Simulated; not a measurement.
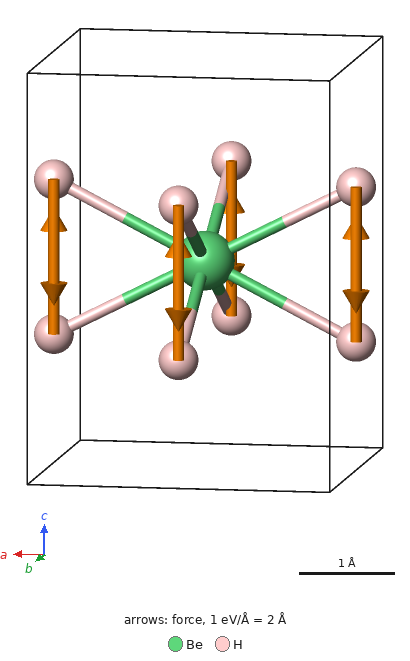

Starting geometry of solid BeH4 (a generated structure, set up in P4/mmm) (coarse preliminary run) with the computed forces as orange arrows. The picture is a ball-and-stick view of the cell of the calculation, seen from a free direction.

All numbers below come from an electronic-structure code, DFT PBE, scalar-relativistic, plane waves, PAW. Settings: plane-wave cutoff 420 eV; k-point mesh 6 × 6 × 4; occupations gaussian; smearing width 0.1 eV; no spin polarisation; cell and atoms relaxed; force threshold 0.04 eV/Å; at most 70 steps.

Q: What follows when this structure is relaxed?

A: It isn't relaxed: the largest force vector, on H atoms, is 0.67 eV/Å. Measured relative to the changing cell, the final displacements run against the starting forces (cosine between the two patterns −1.00). After 11 accepted moves (13 points after the start) the energy has fallen by 1.385 eV per cell of the calculation. Largest force component: 0.67 eV/Å at the start, 0.0027 eV/Å at the end. The pressure goes from −15.11 to 0.01 GPa. The line search rejected the trial step at point 7 of the run, counted from 0. The SCF was repeated once at an unchanged geometry on a basis and grid sized afresh for the cell, which shifted the energy by 0.8 meV per cell of the calculation at most. The largest moves relative to the cell, 0.070 Å, are those of H atoms. Be stays in place. The drawn cell changes as follows: a = b 3.229 → 2.448 Å (−24.2 %), c 4.378 → 4.994 Å (+14.1 %); the volume changes by −34.5 %. Among the contacts that change: Be–H 1.812 → 1.586 Å. The space group stays P4/mmm (No. 123).

Run time: the PBE cell relaxation behind this (5 atoms in its input) took 13 s of wall time on one thread of Arm Neoverse V1, with a peak memory of 0.28 GiB. Command: `dft run input.yaml --threads 1 --pin off --max-ram 2048MiB --backend cpu --events-out ev --progress --plain --runs-dir out`. The host was shared, so the time is rough. The program was a development build.
